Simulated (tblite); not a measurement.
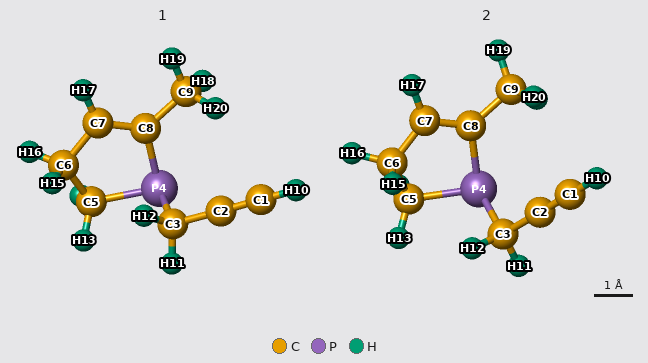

Two geometries of C8H11P, drawn at one scale. One is the start of a relaxation, the other its converged end. Style: ball-and-stick. Shown at a tilt.

Theory: GFN2-xTB geometry optimisation, gas phase in tblite 0.8.0. 

Which of the two is the end point?

Structure 1 is the relaxed one. The largest move after the best rigid fit is that of an H atom, 1.00 Å. Largest moves by element: H 1.00 Å, C 0.57 Å, P 0.13 Å. Among the contacts that change: C–C 1.472 → 1.534 Å, C–C 1.448 → 1.497 Å, C–H 1.121 → 1.081 Å, C–H 1.135 → 1.095 Å. Bond angles that change, for instance: C–P–C 111.9° → 96.9°, C–P–C 105.9° → 98.0°, P–C–C 101.0° → 108.8°. Groups turn about C–P by about 30°, C–C by about 30°. After 135 geometry steps the energy has fallen by 0.769 eV.

Cost: the GFN2-xTB geometry optimisation behind this (20 atoms in its input) took 0.89 s (wall time) on one thread of Arm Neoverse V2, with a peak memory of 0.18 GiB. The host was shared with other jobs, which can slow a run.
